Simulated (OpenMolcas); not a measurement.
# Run report: AlH3, excited-state calculation (part 1 of 4)

System: AlH3, SMILES [AlH3].
Method: CASPT2/ANO-R1, sfX2C (OpenMolcas 26.06).

Some settings of this run were made unusual or wrong on purpose. The geometry comes from this level: PBE0-D4/def2-TZVP.

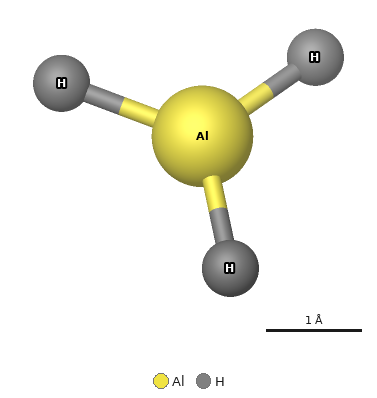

Figure 1. The structure as given in the input (ball-and-stick view, seen at a tilt). Sticks mark near contacts.

**Input file**
```
* AlH3 CASPT2
&GATEWAY
Coord
4
bohr
Al     0.02588925    -0.02796795    -0.00963760
H      1.19657458     1.26781726     2.42565245
H     -2.53374479    -1.57225214     0.19861022
H      1.41616076     0.21864131    -2.65298651
Basis
ANO-R1
Group
NoSym
RICD
&SEWARD
&RASSCF
FileOrb
$CurrDir/step2.RasOrb
Spin
1
Nactel
6 0 0
Inactive
5
Ras2
7
CIRoot
5 5 1
OrbListing
Nothing
&CASPT2
Multistate
all
Shift
5
```

Hardware: 1 thread of Intel Xeon (Granite Rapids), 64 GiB of memory available, shared host.

Launched with:
```bash
export MOLCAS_MEM=1860
pymolcas step14.input > step14.log
```

**The program's output**
```
--- Start Module: gateway ---

                                              &GATEWAY

                       available to each process: 1.9 GB of memory, 1 thread

++    Symmetry information:
      ---------------------

                    Character Table for C1

                             E
                    a        1  x, y, xy, Rz, z, xz, Ry, yz, Rx, I
--

++    Basis set information:
      ----------------------

      Basis set label: AL.ANO-R...4S3P1D.

      Electronic valence basis set:
      ------------------
      Associated Effective Charge  13.000000 au
      Associated Actual Charge     13.000000 au
      Nuclear Model: Finite nucleus - Gaussian distribution
        Gaussian exponent, Xi/bohr**(-2):  4.43360E+08

      Shell  nPrim  nBasis  Cartesian Spherical Contaminant
         s      16       4        X
         p      11       3        X
         d       7       1                 X

      Basis set label: H.ANO-R...2S1P.

      Electronic valence basis set:
      ------------------
      Associated Effective Charge   1.000000 au
      Associated Actual Charge      1.000000 au
      Nuclear Model: Finite nucleus - Gaussian distribution
        Gaussian exponent, Xi/bohr**(-2):  2.12482E+09

      Shell  nPrim  nBasis  Cartesian Spherical Contaminant
         s       7       2        X
         p       4       1        X
--

++    Molecular structure info:
      -------------------------

                    ************************************************
                    **** Cartesian Coordinates / bohr, angstrom ****
                    ************************************************

     Center  Label                x              y              z                     x              y              z
        1      AL1              0.025889      -0.027968      -0.009638              0.013700      -0.014800      -0.005100
        2      H2               1.196575       1.267817       2.425652              0.633200       0.670900       1.283600
        3      H3              -2.533745      -1.572252       0.198610             -1.340800      -0.832000       0.105100
        4      H4               1.416161       0.218641      -2.652987              0.749400       0.115700      -1.403900

                    ***************************************
                    *    InterNuclear Distances / bohr    *
                    ***************************************

               1 AL1           2 H2            3 H3            4 H4
    1 AL1      0.000000
    2 H2       2.996698        0.000000
    3 H3       2.996649        5.190471        0.000000
    4 H4       2.996826        5.190526        5.190439        0.000000

                    *******************************************
                    *    InterNuclear Distances / angstrom    *
                    *******************************************

               1 AL1           2 H2            3 H3            4 H4
    1 AL1      0.000000
    2 H2       1.585784        0.000000
    3 H3       1.585759        2.746679        0.000000
    4 H4       1.585852        2.746708        2.746662        0.000000

                    **************************************
                    *    Valence Bond Angles / degree    *
                    **************************************
                          Atom centers                 Phi
                      2 H2       1 AL1      3 H3       120.00
                      2 H2       1 AL1      4 H4       120.00
                      3 H3       1 AL1      4 H4       120.00
--

            Nuclear Potential Energy             13.59219081 au

--- Stop Module: gateway /rc=_RC_ALL_IS_WELL_ ---

--- Start Module: seward ---

                                              &SEWARD

                       available to each process: 1.9 GB of memory, 1 thread

               SEWARD will generate:
                  Multipole Moment integrals up to order  2
                  Kinetic Energy integrals
                  Nuclear Attraction integrals (finite nuclei - Gaussian type)
                  One-Electron Hamiltonian integrals
                  Velocity integrals
                  Relativistic X2C integrals
                  Orbital angular momentum around (  0.0259  -0.0280  -0.0096 )
                  Velocity quadrupole around (  0.0259  -0.0280  -0.0096 )
                  Atomic mean-field integrals
                  RI decomposed two-electron repulsion integrals stored Cholesky style
                   - acCD auxiliary basis
                   - CD Threshold:   1.00E-04

                   Integrals are discarded if absolute value <: 1.00E-14
                   Integral cutoff threshold is set to       <: 1.00E-16

            Nuclear Potential Energy             13.59219081 au

      Basis set specifications :
      Symmetry species         a
      Basis functions           33

--- Stop Module: seward /rc=_RC_ALL_IS_WELL_ ---

--- Start Module: rasscf ---

                                              &RASSCF

                       available to each process: 1.9 GB of memory, 1 thread

      Header of the ONEINT file:
      --------------------------

      OrdInt status: non-squared

      Cartesian coordinates in angstrom:
      -----------------------------------------------------
      No.  Label        X            Y            Z
      -----------------------------------------------------
       1   AL1        0.01370000  -0.01480000  -0.00510000
       2   H2         0.63320000   0.67090000   1.28360000
       3   H3        -1.34080000  -0.83200000   0.10510000
       4   H4         0.74940000   0.11570000  -1.40390000
      -----------------------------------------------------
      Nuclear repulsion energy =   13.59219081

++    Wave function specifications:
      -----------------------------

      Number of closed shell electrons          10
      Number of electrons in active shells       6
      Max number of holes in RAS1 space          0
      Max nr of electrons in RAS3 space          0
      Number of inactive orbitals                5
      Number of active orbitals                  7
      Number of secondary orbitals              21
      Spin quantum number                      0.0
      State symmetry                             1
--

++    Orbital specifications:
      -----------------------

      Symmetry species                           1
                                                 a
      Frozen orbitals                            0
      Inactive orbitals                          5
      Active orbitals                            7
      RAS1 orbitals                              0
      RAS2 orbitals                              7
      RAS3 orbitals                              0
      Secondary orbitals                        21
      Deleted orbitals                           0
      Number of basis functions                 33
--

++    CI expansion specifications:
      ----------------------------

      Number of CSFs                           490
      Number of spin combinations              630
      Number of determinants                  1225
      Number of root(s) required                 5
      Root chosen for geometry opt.              5
      CI roots used                              1     2     3     4     5
      weights                                0.200 0.200 0.200 0.200 0.200
      highest root included in the CI            5
      max. size of the explicit Hamiltonian    200
--

++    Optimization specifications:
      ----------------------------

      RASSCF algorithm: LK RI/DF
      Maximum number of macro iterations       200
      Maximum number of SX iterations          100
      Threshold for RASSCF energy            1.000E-08
      Threshold for max MO rotation          1.000E-01
      Threshold for max BLB element          1.000E-04
      Level shift parameter                  5.000E-01
      Make Quasi-Newton update
--

      The MO-coefficients are taken from the file:
      step2.RasOrb
      Title: RASSCF average (pseudo-natural) orbitals

      Total molecular charge    0.00

      ************************************************************************************************************************
      *                                            Wave function control section                                             *
      ************************************************************************************************************************

                                         RASSCF iterations: Energy and convergence statistics
                                         ----------------------------------------------------

          iter iter root      energy       change     param      element    value   shift minimum  type update hh:mm:ss
 Nr of preliminary CI iterations:   4
        1   1    4    0  -243.85408869    0.00E+00   3.57E-04    7  16 1 -4.75E-05   0.33   0.00    SX    NO    0:00:00
        2   1    4    0  -243.85408872   -2.68E-08*  1.61E-04    7  16 1 -1.87E-05   0.33   0.00    SX    NO    0:00:00
        3   1    4    0  -243.85408872   -4.77E-09  -7.79E-05   12  16 1  8.68E-06   0.33   0.00    SX    NO    0:00:00
        4   6    4    0  -243.85409019   -1.46E-06* -1.99E-04    7  16 1  4.20E-05   0.33   0.00    SX    NO    0:00:00
        5   1    4    0  -243.85409020   -1.01E-08*  1.45E-04    7  16 1  1.68E-05   0.33   1.50    QN   YES    0:00:00
        6   3    4    0  -243.85409020   -4.48E-09   3.71E-04    3  33 1  8.59E-06   0.33   1.17    QN   YES    0:00:00
      Convergence after  6 iterations
        7   3    4    0  -243.85409020    2.65E-10   3.71E-04    7  16 1 -2.12E-05   0.33   1.17    QN   YES    0:00:00

      ************************************************************************************************************************
                                                      Wave function printout:
                       occupation of active orbitals, and spin coupling of open shells (u,d: Spin up or down)
      ************************************************************************************************************************

      Note: transformation to natural orbitals
      has been made, which may change the order of the CSFs.

      printout of CI-coefficients larger than  0.05 for root  1
      energy=    -244.078991
      conf/sym  1111111     Coeff  Weight
             1  2220000   0.97554 0.95168
             4  22u00d0  -0.07289 0.00531
            16  2200200  -0.07756 0.00602
            19  2200020  -0.05947 0.00354
            28  2ud0ud0  -0.06839 0.00468
            38  u2d0ud0  -0.07246 0.00525
            53  2020002  -0.09037 0.00817

      printout of CI-coefficients larger than  0.05 for root  2
      energy=    -243.896428
      conf/sym  1111111     Coeff  Weight
             2  22ud000  -0.95157 0.90548
            17  220u0d0  -0.11001 0.01210
            25  2udud00  -0.10748 0.01155
            35  u2dud00  -0.14998 0.02249
            57  ud2u0d0  -0.06720 0.00452
            74  2uudd00   0.05349 0.00286
            80  u2udd00   0.08922 0.00796
           149  20ud002   0.08944 0.00800
           153  udud200   0.05782 0.00334
           173  02ud200   0.05847 0.00342

      printout of CI-coefficients larger than  0.05 for root  3
      energy=    -243.895749
      conf/sym  1111111     Coeff  Weight
             6  2u2d000  -0.93688 0.87775
            10  u22d000  -0.10671 0.01139
            15  220ud00  -0.09529 0.00908
            37  u2du0d0  -0.06828 0.00466
            50  202u00d  -0.17878 0.03196
            55  ud2ud00  -0.06163 0.00380
            60  ud2u00d   0.09981 0.00996
            75  2uud0d0  -0.10725 0.01150
            89  uu2d00d  -0.07914 0.00626
            93  2u0d200  -0.07104 0.00505
            98  2u0d020  -0.05789 0.00335
           195  uuddud0   0.05609 0.00315

      printout of CI-coefficients larger than  0.05 for root  4
      energy=    -243.705307
      conf/sym  1111111     Coeff  Weight
             6  2u2d000  -0.09340 0.00872
            10  u22d000   0.92754 0.86032
            15  220ud00   0.17522 0.03070
            27  2udu0d0   0.16085 0.02587
            50  202u00d  -0.19268 0.03713
           113  u20d200   0.06684 0.00447
           118  u20d020   0.05270 0.00278
           175  02udud0   0.05614 0.00315
           195  uuddud0   0.05292 0.00280
           229  u02d002   0.07292 0.00532

      printout of CI-coefficients larger than  0.05 for root  5
      energy=    -243.693975
      conf/sym  1111111     Coeff  Weight
             3  22u0d00   0.09111 0.00830
             5  22u000d   0.84892 0.72067
             8  2u200d0  -0.05797 0.00336
            22  22000ud   0.09702 0.00941
            24  2ud2000   0.32922 0.10838
            31  2ud0u0d   0.13994 0.01958
            33  2ud0002  -0.20340 0.04137
            34  u2d2000  -0.15903 0.02529
            41  u2d0u0d   0.09476 0.00898
            62  ud200ud   0.07765 0.00603
            84  u2u0d0d   0.08202 0.00673
           140  20u200d   0.08034 0.00645
           163  udu020d   0.05336 0.00285

      Natural orbitals and occupation numbers for root  1
      sym 1:   1.980993   1.968901   1.965278   0.004905   0.036833   0.024141   0.018950

      Natural orbitals and occupation numbers for root  2
      sym 1:   1.916461   1.973007   1.005214   1.000000   0.070104   0.011724   0.023489

      Natural orbitals and occupation numbers for root  3
      sym 1:   1.944696   1.010253   1.934814   1.000000   0.064095   0.034739   0.011404

      Natural orbitals and occupation numbers for root  4
      sym 1:   1.095545   1.872108   1.880009   0.999999   0.050325   0.046795   0.055218

      Natural orbitals and occupation numbers for root  5
      sym 1:   1.932133   1.788272   1.010592   0.304905   0.070146   0.022842   0.871110

      ************************************************************************************************************************
      *                                                    Final results                                                     *
      ************************************************************************************************************************

++    Final optimization conditions:
      ------------------------------

      Average CI energy                            -243.85409020
      RASSCF energy for state  5                   -243.69397523
      Super-CI energy                                -0.00000000
      RASSCF energy change                            0.00000000
      Max change in MO coefficients               5.333E-04
      Max non-diagonal density matrix element     3.708E-04
      Maximum BLB matrix element                 -2.115E-05
      (orbital pair   7,  16 in symmetry   1)
      Norm of electronic gradient            8.706E-02
--

      Final state energy(ies):
      ------------------------

::    RASSCF root number  1 Total energy:   -244.07899115
::    RASSCF root number  2 Total energy:   -243.89642817
::    RASSCF root number  3 Total energy:   -243.89574946
::    RASSCF root number  4 Total energy:   -243.70530701
::    RASSCF root number  5 Total energy:   -243.69397523
      Von Neumann Entropy (Root   1) =  0.32873

      Mulliken population analysis for root number:  1
      -----------------------------------------------

++    Molecular charges:
      ------------------

      Mulliken charges per centre
      ---------------------------

                AL1     H2      H3      H4
      Total   12.5510  1.1497  1.1496  1.1496

      N-E      0.4490 -0.1497 -0.1496 -0.1496

      Total electronic charge=   16.000000

      Total            charge=   -0.000000
--

      Expectation values of various properties for root number:  1
      -----------------------------------------------------------

++    Molecular properties:
      ---------------------

      Charge (e):
                      =   -0.0000
      Dipole Moment (debye):
      Origin of the operator (angstrom)=    0.0137   -0.0148   -0.0051
                   X=  1.2647E-02               Y=  1.6365E-02               Z=  2.8208E-02           Total=  3.4978E-02
      Quadrupole Moment (debye*angstrom):
      Origin of the operator (angstrom)=    0.0137   -0.0148   -0.0051
                  XX= -1.8104E+01              XY= -2.8597E+00              XZ=  6.6224E-01              YY= -1.5288E+01
                  YZ= -1.0779E+00              ZZ= -1.9639E+01
      In traceless form (debye*angstrom)
                  XX= -6.4089E-01              XY= -4.2896E+00              XZ=  9.9336E-01              YY=  3.5836E+00
                  YZ= -1.6169E+00              ZZ= -2.9427E+00
--

      LoProp population analysis for root number:  1
      -----------------------------------------------

++    LoProp analysis:
      ----------------

++    Static properties:
      ------------------
```

The OpenMolcas run behind this (4 atoms in its input) took 3.9 s on one thread of Intel Xeon 6975P-C (Granite Rapids). The machine was shared with other jobs.
